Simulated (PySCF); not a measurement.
**C8H8: runs on many settings**

Aim: see how C8H8 (`C=CC#C/C=C/C=C`) answers to the choice of functional, basis, grid and SCF options, and what happens with inputs that are wrong on purpose.

Programs: PySCF 2.14.0, with density-fitted response routines of our own. Each step states its level of theory. These are calculated values for one molecule, in the gas phase or a continuum, unless marked as measured. Atoms are numbered from 0 throughout.

## Step 1: Starting geometry

16 atoms, charge 0, multiplicity 1; geometry from: GFN2-xTB.

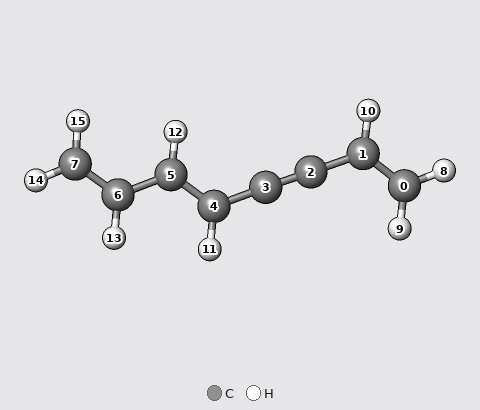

The starting geometry (carbon grey, hydrogen white), atoms numbered; sticks join atoms by distance.

## Step 2: J couplings: KT2/pcSseg-1

Job settings and geometry (Å):

```
{"job": {"kind": "j", "xc": "KT2", "basis": "pcSseg-1", "scf": {"damp": 0.2}}, "charge": 0, "multiplicity": 1}
C      2.568848     3.094528    -1.560480
C      1.453200     2.396407    -1.764288
C      0.972478     1.428914    -0.867263
C      0.550340     0.591492    -0.101128
C      0.089631    -0.369606     0.803251
C     -0.980785    -1.154656     0.581696
C     -1.440752    -2.138993     1.522502
C     -2.499999    -2.919862     1.317172
H      2.913469     3.827849    -2.269141
H      3.170299     2.949721    -0.678487
H      0.855052     2.550303    -2.655061
H      0.653591    -0.462266     1.724908
H     -1.535629    -1.056563    -0.342431
H     -0.874573    -2.226206     2.441964
H     -2.821489    -3.648081     2.041135
H     -3.081280    -2.854038     0.412267
```

Level: KT2/pcSseg-1 indirect spin-spin coupling, non-relativistic, gas phase.

On the command line:

```bash
$ OMP_NUM_THREADS=1 python probes_run.py task.json out
```

This one command runs all jobs of the session in turn.

Log:

```text
damping 0.20 in the first 6 cycles
final grid: 132640 points
cycle   1  E = -315.0058520359  dE =  9.668e-01  |g| = 5.280e-01  |ddm| = 4.086e+00
cycle   2  E = -315.0499672498  dE = -4.412e-02  |g| = 3.667e-01  |ddm| = 1.022e+00
cycle   3  E = -315.0646619826  dE = -1.469e-02  |g| = 2.884e-01  |ddm| = 7.829e-01
cycle   4  E = -315.0579371536  dE =  6.725e-03  |g| = 3.197e-01  |ddm| = 6.265e-01
cycle   5  E = -314.9887954876  dE =  6.914e-02  |g| = 5.645e-01  |ddm| = 8.263e-01
cycle   6  E = -314.3807183346  dE =  6.081e-01  |g| = 1.502e+00  |ddm| = 2.001e+00
cycle   7  E = -307.4031048452  dE =  6.978e+00  |g| = 4.285e+00  |ddm| = 5.979e+00
cycle   8  E = -314.9785444478  dE = -7.575e+00  |g| = 6.252e-01  |ddm| = 5.422e+00
cycle   9  E = -314.9637560634  dE =  1.479e-02  |g| = 6.524e-01  |ddm| = 1.212e+00
cycle  10  E = -315.0793816793  dE = -1.156e-01  |g| = 1.530e-01  |ddm| = 7.163e-01
cycle  11  E = -315.0862752487  dE = -6.894e-03  |g| = 7.699e-02  |ddm| = 2.339e-01
cycle  12  E = -315.0874880856  dE = -1.213e-03  |g| = 4.591e-02  |ddm| = 1.045e-01
cycle  13  E = -315.0880662003  dE = -5.781e-04  |g| = 1.142e-02  |ddm| = 4.989e-02
cycle  14  E = -315.0881055801  dE = -3.938e-05  |g| = 5.069e-03  |ddm| = 1.813e-02
cycle  15  E = -315.0881129008  dE = -7.321e-06  |g| = 1.326e-03  |ddm| = 5.918e-03
cycle  16  E = -315.0881133844  dE = -4.836e-07  |g| = 2.299e-04  |ddm| = 1.320e-03
cycle  17  E = -315.0881134044  dE = -1.996e-08  |g| = 4.436e-05  |ddm| = 4.191e-04
cycle  18  E = -315.0881134048  dE = -3.970e-10  |g| = 2.748e-05  |ddm| = 7.922e-05
converged SCF energy = -315.0881134048

Indirect spin-spin couplings (Hz)
  i      j    bonds     total        FC       PSO       DSO        SD
  0 C    1 C    1     80.680    88.566    -8.025     0.139         -
  0 C    2 C    2     -6.289    -6.486     0.240    -0.043         -
  0 C    3 C    3      7.638     8.383    -0.670    -0.075         -
  0 C    4 C    4     -4.108    -4.064    -0.004    -0.040         -
  0 C    5 C    5      4.702     4.497     0.240    -0.035         -
  0 C    6 C    6     -1.820    -1.814     0.019    -0.025         -
  0 C    7 C    7      2.133     2.155     0.002    -0.024         -
  0 C    8 H    1    162.143   161.041     0.584     0.519         -
  0 C    9 H    1    161.306   160.254     0.502     0.550         -
  0 C   10 H    2     -5.708    -4.162    -0.958    -0.587         -
  0 C   11 H    5      3.245     3.347     0.009    -0.111         -
  0 C   12 H    6     -1.655    -1.663     0.128    -0.119         -
  0 C   13 H    7      0.337     0.363     0.063    -0.089         -
  0 C   14 H    8     -1.289    -1.259     0.071    -0.101         -
  0 C   15 H    8     -1.210    -1.189     0.055    -0.077         -
  1 C    2 C    1     91.087    93.827    -2.958     0.219         -
  1 C    3 C    2      4.982     5.263    -0.159    -0.123         -
  1 C    4 C    3      4.154     4.067     0.146    -0.059         -
  1 C    5 C    4     -3.726    -3.686    -0.009    -0.032         -
  1 C    6 C    5      1.497     1.516     0.010    -0.028         -
  1 C    7 C    6     -1.727    -1.723     0.019    -0.024         -
  1 C    8 H    2     -3.050    -1.437    -1.069    -0.544         -
  1 C    9 H    2     -4.908    -3.281    -1.090    -0.537         -
  1 C   10 H    1    163.587   162.128     0.665     0.794         -
  1 C   11 H    4     -2.433    -2.398     0.182    -0.218         -
  1 C   12 H    5      1.335     1.362     0.016    -0.043         -
  1 C   13 H    6     -0.328    -0.295     0.088    -0.120         -
  1 C   14 H    7      0.982     1.007     0.086    -0.111         -
  1 C   15 H    7      0.932     0.949     0.035    -0.052         -
  2 C    3 C    1    177.886   173.983     3.738     0.166         -
  2 C    4 C    2      3.803     4.152    -0.230    -0.120         -
  2 C    5 C    3      7.461     8.176    -0.656    -0.059         -
  2 C    6 C    4     -1.950    -1.960     0.059    -0.049         -
  2 C    7 C    5      3.068     3.080     0.027    -0.039         -
  2 C    8 H    3     15.238    15.327     0.403    -0.492         -
  2 C    9 H    3      9.244     9.217    -0.017     0.043         -
  2 C   10 H    2     -2.540    -2.047    -0.234    -0.259         -
  2 C   11 H    3      6.754     6.422     0.716    -0.383         -
  2 C   12 H    4     -2.534    -2.317    -0.152    -0.065         -
  2 C   13 H    5      0.517     0.521     0.187    -0.191         -
  2 C   14 H    6     -1.566    -1.567     0.168    -0.167         -
  2 C   15 H    6     -1.605    -1.581     0.067    -0.091         -
  3 C    4 C    1     95.173    98.101    -3.157     0.229         -
  3 C    5 C    2     -4.856    -4.943     0.100    -0.013         -
  3 C    6 C    3      9.837     9.711     0.179    -0.053         -
  3 C    7 C    4     -2.986    -2.976     0.037    -0.047         -
  3 C    8 H    4     -1.040    -0.912     0.238    -0.366         -
  3 C    9 H    4     -2.818    -2.584    -0.138    -0.095         -
  3 C   10 H    3      6.284     5.928     0.755    -0.399         -
  3 C   11 H    2     -3.611    -3.089    -0.289    -0.232         -
  3 C   12 H    3      7.375     7.352    -0.086     0.109         -
  3 C   13 H    4     -1.116    -1.150     0.229    -0.194         -
  3 C   14 H    5      2.336     2.361     0.179    -0.205         -
  3 C   15 H    5      1.880     1.883     0.099    -0.102         -
  4 C    5 C    1     85.021    92.261    -7.444     0.203         -
  4 C    6 C    2     -0.794    -0.677    -0.098    -0.019         -
  4 C    7 C    3     10.658    10.179     0.563    -0.085         -
  4 C    8 H    5      1.619     1.670     0.155    -0.205         -
  4 C    9 H    5      1.702     1.733     0.021    -0.052         -
  4 C   10 H    4     -2.306    -2.271     0.185    -0.220         -
  4 C   11 H    1    164.035   162.502     0.648     0.885         -
  4 C   12 H    2     -3.177    -1.769    -1.013    -0.395         -
  4 C   13 H    3      3.531     3.760    -0.286     0.057         -
  4 C   14 H    4     -2.075    -2.105     0.341    -0.311         -
  4 C   15 H    4     -3.046    -3.131     0.349    -0.263         -
  5 C    6 C    1     61.466    64.553    -3.302     0.215         -
  5 C    7 C    2     -3.326    -3.432     0.152    -0.046         -
  5 C    8 H    6     -1.776    -1.773     0.148    -0.151         -
  5 C    9 H    6     -1.892    -1.909     0.120    -0.103         -
  5 C   10 H    5      2.934     3.025    -0.007    -0.084         -
  5 C   11 H    2     -4.593    -3.114    -1.064    -0.416         -
  5 C   12 H    1    155.061   153.860     0.307     0.894         -
  5 C   13 H    2      2.721     3.440    -0.435    -0.284         -
  5 C   14 H    3     13.056    13.213     0.336    -0.492         -
  5 C   15 H    3      8.009     8.142    -0.149     0.016         -
  6 C    7 C    1     79.717    87.640    -8.062     0.140         -
  6 C    8 H    7      0.951     0.976     0.090    -0.115         -
  6 C    9 H    7      0.937     0.954     0.046    -0.064         -
  6 C   10 H    6     -0.429    -0.400     0.074    -0.104         -
  6 C   11 H    3      6.770     6.925    -0.209     0.054         -
  6 C   12 H    2      1.960     2.670    -0.415    -0.295         -
  6 C   13 H    1    150.734   149.372     0.519     0.843         -
  6 C   14 H    2     -3.612    -1.996    -1.071    -0.545         -
  6 C   15 H    2     -3.781    -2.043    -1.210    -0.527         -
  7 C    8 H    8     -1.217    -1.191     0.075    -0.101         -
  7 C    9 H    8     -1.176    -1.149     0.053    -0.080         -
  7 C   10 H    7      0.509     0.529     0.056    -0.076         -
  7 C   11 H    4     -2.742    -2.810     0.362    -0.293         -
  7 C   12 H    3      4.709     4.952    -0.197    -0.046         -
  7 C   13 H    2     -2.961    -1.362    -1.047    -0.552         -
  7 C   14 H    1    162.505   161.331     0.647     0.528         -
  7 C   15 H    1    158.348   157.163     0.619     0.567         -
  8 H    9 H    2     -2.572    -2.398     3.530    -3.704         -
  8 H   10 H    3      9.529     9.951     0.404    -0.825         -
  8 H   11 H    6     -0.416    -0.260     0.560    -0.717         -
  8 H   12 H    7      0.740     0.841     0.390    -0.491         -
  8 H   13 H    8     -0.282    -0.193     0.356    -0.444         -
  8 H   14 H    9      0.624     0.707     0.328    -0.411         -
  8 H   15 H    9      0.595     0.665     0.247    -0.317         -
  9 H   10 H    3     16.189    17.077     2.515    -3.403         -
  9 H   11 H    6     -0.789    -0.754    -0.115     0.081         -
  9 H   12 H    7      0.737     0.835     0.355    -0.453         -
  9 H   13 H    8     -0.230    -0.189     0.111    -0.152         -
  9 H   14 H    9      0.607     0.681     0.250    -0.324         -
  9 H   15 H    9      0.571     0.640     0.214    -0.284         -
 10 H   11 H    5      3.275     3.469     0.873    -1.067         -
 10 H   12 H    6     -0.571    -0.551    -0.129     0.109         -
 10 H   14 H    8     -0.340    -0.257     0.328    -0.411         -
 10 H   15 H    8     -0.301    -0.269     0.062    -0.094         -
 11 H   12 H    3     13.869    14.658     2.406    -3.194         -
 11 H   13 H    4     -0.765    -1.027    -1.284     1.546         -
 11 H   14 H    5      1.270     1.417     0.731    -0.878         -
 11 H   15 H    5      1.102     1.313     1.033    -1.243         -
 12 H   13 H    3      9.265     9.861     2.436    -3.032         -
 12 H   14 H    4     -1.902    -1.535     1.377    -1.744         -
 12 H   15 H    4     -1.248    -1.427    -1.150     1.330         -
 13 H   14 H    3      8.514     8.963     0.287    -0.735         -
 13 H   15 H    3     15.088    16.028     2.419    -3.359         -
 14 H   15 H    2     -2.945    -2.797     3.505    -3.654         -
```

It took 31 s on 1 thread of Arm Neoverse V2, shared host.

The basis is not made for couplings: without tight functions at the nuclei these values are rough.

Beyond four bonds or across contacts, the largest of 1 Hz or more: C0–C5 4.7 Hz, H10–H11 3.3 Hz, C0–H11 3.2 Hz, C2–C7 3.1 Hz.

Couplings of 1 Hz or more over one to four bonds, nine at most for each number (isotopes 13C, 1H):

```tsv
pair	bonds	J (Hz)	Fermi contact (Hz)	dihedral (°)
C2–C3	1	177.9	174.0	–
C4–H11	1	164.0	162.5	–
C1–H10	1	163.6	162.1	–
C7–H14	1	162.5	161.3	–
C0–H8	1	162.1	161.0	–
C0–H9	1	161.3	160.3	–
C7–H15	1	158.3	157.2	–
C5–H12	1	155.1	153.9	–
C6–H13	1	150.7	149.4	–
C0–C2	2	-6.3	-6.5	–
C0–H10	2	-5.7	-4.2	–
C1–C3	2	5.0	5.3	–
C1–H9	2	-4.9	-3.3	–
C3–C5	2	-4.9	-4.9	–
C5–H11	2	-4.6	-3.1	–
C2–C4	2	3.8	4.2	–
C6–H15	2	-3.8	-2.0	–
C6–H14	2	-3.6	-2.0	–
H9–H10	3	16.2	17.1	180
C2–H8	3	15.2	15.3	180
H13–H15	3	15.1	16.0	180
H11–H12	3	13.9	14.7	-180
C5–H14	3	13.1	13.2	-180
C4–C7	3	10.7	10.2	180
C3–C6	3	9.8	9.7	180
H8–H10	3	9.5	10.0	0
H12–H13	3	9.3	9.9	180
C0–C4	4	-4.1	-4.1	–
C1–C5	4	-3.7	-3.7	–
C4–H15	4	-3.0	-3.1	–
C3–C7	4	-3.0	-3.0	–
C3–H9	4	-2.8	-2.6	–
C7–H11	4	-2.7	-2.8	–
C2–H12	4	-2.5	-2.3	–
C1–H11	4	-2.4	-2.4	–
C4–H10	4	-2.3	-2.3	–
```

The spin-dipole term was not solved, so all couplings lack that part.

## Step 3: Nuclear shieldings: revPBE/pcSseg-1 in tetrahydrofuran

Same as in step 2 but for these lines:

```diff
@@ -1,2 +1,2 @@
-{"job": {"kind": "j", "xc": "KT2", "basis": "pcSseg-1", "scf": {"damp": 0.2}}, "charge": 0, "multiplicity": 1}
+{"job": {"kind": "nmr", "xc": "revPBE", "basis": "pcSseg-1", "solvent": "tetrahydrofuran", "pop": true, "grid": 4}, "charge": 0, "multiplicity": 1}
 C      2.568848     3.094528    -1.560480
```

Method: GIAO revPBE/pcSseg-1 NMR shielding, non-relativistic, IEF-PCM tetrahydrofuran.

Log:

```text
coarse grid: 13648 points
cycle   1  E = -309.2933661652  dE =  9.076e-01  |g| = 5.482e-01  |ddm| = 4.057e+00
cycle   2  E = -309.2733944577  dE =  1.997e-02  |g| = 6.157e-01  |ddm| = 1.324e+00
cycle   3  E = -309.3775763635  dE = -1.042e-01  |g| = 9.413e-02  |ddm| = 7.348e-01
cycle   4  E = -309.3793905137  dE = -1.814e-03  |g| = 5.094e-02  |ddm| = 1.279e-01
cycle   5  E = -309.3801468025  dE = -7.563e-04  |g| = 1.344e-02  |ddm| = 5.372e-02
cycle   6  E = -309.3801806173  dE = -3.381e-05  |g| = 6.358e-03  |ddm| = 1.425e-02
cycle   7  E = -309.3801900306  dE = -9.413e-06  |g| = 2.581e-03  |ddm| = 7.170e-03
final grid: 354528 points
cycle   8  E = -309.4366510214  dE = -4.108e-05  |g| = 1.282e-02  |ddm| = 1.367e-01
cycle   9  E = -309.4365561330  dE =  9.489e-05  |g| = 2.284e-02  |ddm| = 3.280e-02
cycle  10  E = -309.4366773598  dE = -1.212e-04  |g| = 8.262e-03  |ddm| = 2.290e-02
cycle  11  E = -309.4366958299  dE = -1.847e-05  |g| = 8.015e-04  |ddm| = 6.938e-03
cycle  12  E = -309.4366959847  dE = -1.548e-07  |g| = 2.322e-04  |ddm| = 9.767e-04
cycle  13  E = -309.4366959942  dE = -9.459e-09  |g| = 1.314e-04  |ddm| = 2.612e-04
cycle  14  E = -309.4366959990  dE = -4.822e-09  |g| = 1.805e-05  |ddm| = 1.316e-04
cycle  15  E = -309.4366959990  dE = -2.535e-11  |g| = 1.544e-05  |ddm| = 3.048e-05
converged SCF energy = -309.4366959990

GIAO shielding tensors (ppm)
atom      isotropic    diamagn.    paramagn.     s11        s22        s33       span
  0 C       49.955     252.315    -202.360    -64.672     53.582    160.955    225.627
  1 C       61.851     260.979    -199.128    -40.899     67.704    158.749    199.648
  2 C       77.984     257.185    -179.201     12.911     18.474    202.568    189.657
  3 C       81.172     251.132    -169.960     15.444     16.924    211.148    195.703
  4 C       67.583     263.862    -196.279    -17.920     71.276    149.392    167.311
  5 C       33.802     255.816    -222.014    -67.698     32.658    136.445    204.144
  6 C       40.593     252.348    -211.755    -65.520     39.710    147.588    213.109
  7 C       57.780     251.702    -193.922    -40.334     56.220    157.455    197.788
  8 H       25.785      26.598      -0.813     22.811     25.766     28.778      5.967
  9 H       25.648      32.225      -6.577     21.942     25.446     29.557      7.616
 10 H       25.296      31.205      -5.909     22.783     25.601     27.504      4.721
 11 H       25.579      33.721      -8.142     22.773     25.467     28.496      5.723
 12 H       24.827      35.588     -10.761     21.142     24.065     29.274      8.133
 13 H       24.958      30.661      -5.703     22.476     24.054     28.344      5.868
 14 H       26.107      26.377      -0.270     23.904     25.603     28.813      4.909
 15 H       26.019      31.377      -5.357     23.114     25.624     29.320      6.205
```

Wall time 34 s (1 thread of Arm Neoverse V2, shared host); peak memory 0.73 GiB.

Shifts follow as δ = σ(reference) − σ, with reference shieldings (ppm) from runs at the same level and on the same kind of geometry: ¹H TMS 31.75, ¹³C TMS 183.4. The references are single molecules in the same continuum.

```tsv
atoms	environment	σ (ppm)	δ (ppm)
C5	alkene CH	33.8	149.6
C6	alkene CH	40.6	142.8
C0	terminal =CH2 carbon	50.0	133.5
C7	terminal =CH2 carbon	57.8	125.7
C1	alkene CH	61.9	121.6
C4	alkene CH	67.6	115.9
C2	alkyne carbon	78.0	105.5
C3	alkyne carbon	81.2	102.3
H12	hydrogen on an alkene CH	24.83	6.92
H13	hydrogen on an alkene CH	24.96	6.79
H10	hydrogen on an alkene CH	25.30	6.45
H11	hydrogen on an alkene CH	25.58	6.17
H9	hydrogen on a terminal =CH2 carbon	25.65	6.10
H8	hydrogen on a terminal =CH2 carbon	25.79	5.96
H15	hydrogen on a terminal =CH2 carbon	26.02	5.73
H14	hydrogen on a terminal =CH2 carbon	26.11	5.64
```

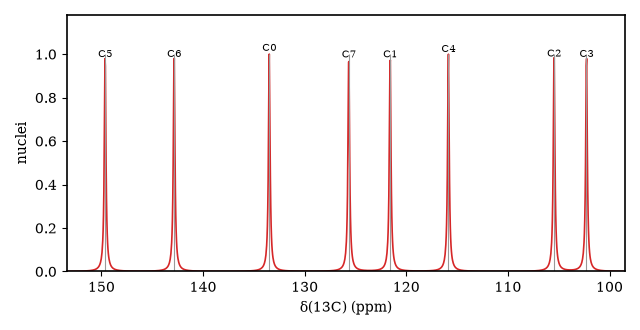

¹³C lines at the computed shifts, without couplings. Lines are broadened to a width of 0.19 ppm (Lorentzian).

The run also stored atomic charges by several schemes (e):

```tsv
atoms	Mulliken	IAO	Hirshfeld	ESP fit
C0	-0.09	-0.28	-0.07	-0.38
C1	-0.28	-0.16	-0.03	-0.05
C2	-0.01	-0.05	-0.06	-0.12
C3	0.12	-0.05	-0.06	-0.04
C4	-0.23	-0.17	-0.04	-0.18
C5	-0.06	-0.12	-0.03	-0.14
C6	-0.18	-0.14	-0.04	-0.04
C7	-0.08	-0.30	-0.08	-0.43
```

ESP fit charges:

C0 -0.38; C1 -0.05; C2 -0.12; C3 -0.04; C4 -0.18; C5 -0.14; C6 -0.04; C7 -0.43; H8 0.17; H9 0.19; H10 0.15; H11 0.18; H12 0.17; H13 0.13; H14 0.18; H15 0.19

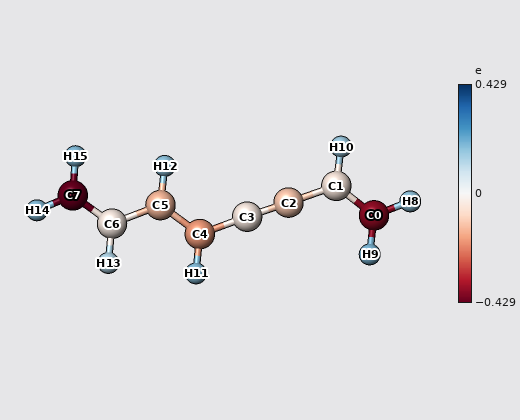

ESP fit charges, as colours on the atoms.

Mayer bond orders: C0–C1 1.87, C1–C2 1.24, C2–C3 2.03, C3–C4 1.22, C4–C5 1.64, C5–C6 1.15, C6–C7 1.85.

## Step 4: Excited states and response: PBE/6-31G*

Same as in step 3 but for these lines:

```diff
@@ -1,2 +1,2 @@
-{"job": {"kind": "nmr", "xc": "revPBE", "basis": "pcSseg-1", "solvent": "tetrahydrofuran", "pop": true, "grid": 4}, "charge": 0, "multiplicity": 1}
+{"job": {"kind": "uv", "xc": "PBE", "basis": "6-31G*", "nstates": 3, "ntriplets": 0, "tda": true, "scf": {"max_cycle": 92}}, "charge": -1, "multiplicity": 1}
 C      2.568848     3.094528    -1.560480
```

With the program's defaults for keys left out, this is: PBE/6-31G*.

Log:

```text
RuntimeError: Electron number 57 and spin 0 are not consistent
Note mol.spin = 2S = Nalpha - Nbeta, not 2S+1
```

Run time: 0.01 s. Hardware: 1 thread of Arm Neoverse V2, shared host.

**What went wrong.** Charge and multiplicity don't fit the number of electrons: an even count needs an odd multiplicity, and the reverse. The remedy is to mend the charge or the multiplicity.

## Step 5: Ultraviolet spectrum: PBE0/IGLO-II in cyclohexane

Same as in step 4 but for these lines:

```diff
@@ -1,2 +1,2 @@
-{"job": {"kind": "uv", "xc": "PBE", "basis": "6-31G*", "nstates": 3, "ntriplets": 0, "tda": true, "scf": {"max_cycle": 92}}, "charge": -1, "multiplicity": 1}
+{"job": {"kind": "uv", "xc": "PBE0", "basis": "IGLO-II", "solvent": "cyclohexane", "nstates": 3, "ntriplets": 0, "tda": false, "scf": {"conv": 1e-11}}, "charge": 0, "multiplicity": 1}
 C      2.568848     3.094528    -1.560480
```

With the program's defaults for keys left out, this is: TDDFT PBE0/IGLO-II, vertical, IEF-PCM cyclohexane (non-equilibrium linear response), core orbitals frozen in the response.

Log:

```text
final grid: 132640 points
cycle   1  E = -309.1992411280  dE =  1.152e+00  |g| = 3.941e-01  |ddm| = 3.403e+00
cycle   2  E = -309.2132614767  dE = -1.402e-02  |g| = 3.167e-01  |ddm| = 5.621e-01
cycle   3  E = -309.2385591738  dE = -2.530e-02  |g| = 5.660e-02  |ddm| = 2.525e-01
cycle   4  E = -309.2388076550  dE = -2.485e-04  |g| = 4.692e-02  |ddm| = 6.850e-02
cycle   5  E = -309.2394030445  dE = -5.954e-04  |g| = 9.547e-03  |ddm| = 3.435e-02
cycle   6  E = -309.2394219791  dE = -1.893e-05  |g| = 3.522e-03  |ddm| = 7.207e-03
cycle   7  E = -309.2394249104  dE = -2.931e-06  |g| = 1.009e-03  |ddm| = 2.686e-03
cycle   8  E = -309.2394251639  dE = -2.535e-07  |g| = 1.541e-04  |ddm| = 7.227e-04
cycle   9  E = -309.2394251711  dE = -7.155e-09  |g| = 4.508e-05  |ddm| = 1.668e-04
cycle  10  E = -309.2394251715  dE = -4.256e-10  |g| = 2.660e-05  |ddm| = 5.149e-05
cycle  11  E = -309.2394251717  dE = -1.905e-10  |g| = 4.523e-06  |ddm| = 2.022e-05
cycle  12  E = -309.2394251717  dE = -5.116e-12  |g| = 1.941e-06  |ddm| = 5.273e-06
converged SCF energy = -309.2394251717

Static polarisability (au): isotropic 141.311, principal 45.246 81.783 296.905

Singlet excitations
state   eV       nm        f      main configurations
  1   3.9010    317.8   1.30787   H->L 0.97
  2   4.4758    277.0   0.00000   H-1->L 0.93
  3   5.2381    236.7   0.00325   H->L+1 0.48, H-2->L 0.48
```

It took 27 s on 1 thread of Arm Neoverse V2, shared host; peak memory 1 GiB.

Frontier orbitals and where they lie:

```tsv
orbital	eV	atoms
HOMO−3	-9.41	C1 21 %, C6 20 %, C5 16 %
HOMO−2	-7.98	C7 18 %, C3 17 %, C6 16 %
HOMO−1	-7.76	C3 40 %, C2 38 %
HOMO	-6.12	C7 18 %, C2 17 %, C0 16 %
LUMO	-1.82	C7 18 %, C5 18 %, C0 17 %
LUMO+1	0.07	C1 24 %, C0 23 %, C7 13 %
LUMO+2	1.01	C3 25 %, C2 24 %, H10 11 %
```

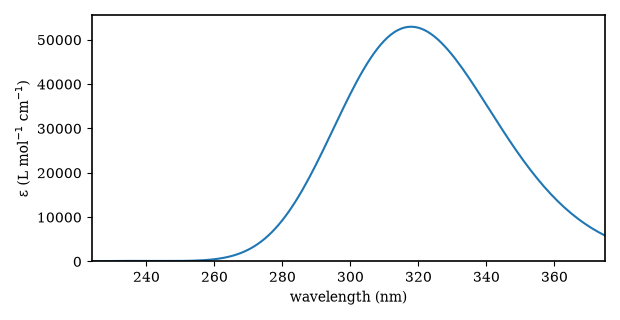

Absorption spectrum: each of the 3 states is a Gaussian band of 0.4 eV half-width at 1/e. Beyond the last state computed it falls off for lack of states.

Further results of this job:

```tsv
property	computed
dipole moment (D)	0.27
polarisability (Å³)	20.94
HOMO–LUMO gap (eV)	4.30
−ε(HOMO) (eV)	6.12
```

(Continued in part 2 of 2.)
